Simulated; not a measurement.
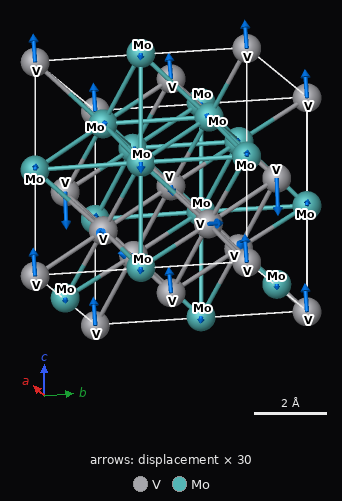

A relaxation of solid VMo (a generated structure, set up in P1) (coarse preliminary run). The starting structure is drawn; blue arrows show the displacements (the part carried along by the change of the cell is left out), 30 times their true length.

A ball-and-stick model of the cell of the calculation, seen from a free direction.

Case: elements placed on the bcc lattice at random, relaxed further on a centred mesh.

Level of theory: DFT PBE, scalar-relativistic, plane waves, PAW. (plane-wave cutoff 420 eV; k-point mesh 4 × 4 × 4; occupations gaussian; smearing width 0.1 eV; no spin polarisation; cell and atoms relaxed; force threshold 0.04 eV/Å; at most 25 steps)

Which element moves most?

Answer. Vanadium: up to 0.036 Å, against 0.011 Å for molybdenum.

Describe the change and its energy.

Answer. The atom that moves furthest relative to the cell is a V atom (0.036 Å along −c). Largest moves by element: V 0.036 Å, Mo 0.011 Å. The drawn cell changes as follows: a 6.155 → 6.148 Å (−0.1 %), b 6.162 → 6.155 Å (−0.1 %), c 6.162 → 6.147 Å (−0.3 %); the volume changes by −0.5 %. Among the contacts that change: V–V 3.078 → 3.035 Å, V–V 2.693 → 2.651 Å, Mo–V 3.053 → 3.014 Å, Mo–V 3.058 → 3.029 Å. The space group (tolerance 0.01 Å) goes from Pm (No. 6) to Pmm2 (No. 25). Over 2 accepted moves (3 points after the start) the energy falls by 2.0 meV per atom. Largest force component: 0.47 eV/Å at the start, 0.017 eV/Å at the end. Pressure: −0.85 GPa at the start and 0.01 GPa at the end. At 1 point the geometry stayed and the basis and grid were re-selected for the new cell (energy shift of less than 0.05 meV per atom at most each time).

Cost: the PBE cell relaxation behind this (16 atoms in its input) took 4.2 min (wall time) on 4 threads of Intel Xeon at 2.5 GHz (Skylake/Cascade Lake), with a peak memory of 1.5 GiB. Launch command: `dft run input.yaml --threads 4 --pin off --max-ram 9216MiB --backend cpu --events-out ev --progress --plain --runs-dir out`. The host was shared, and the program was a development build.
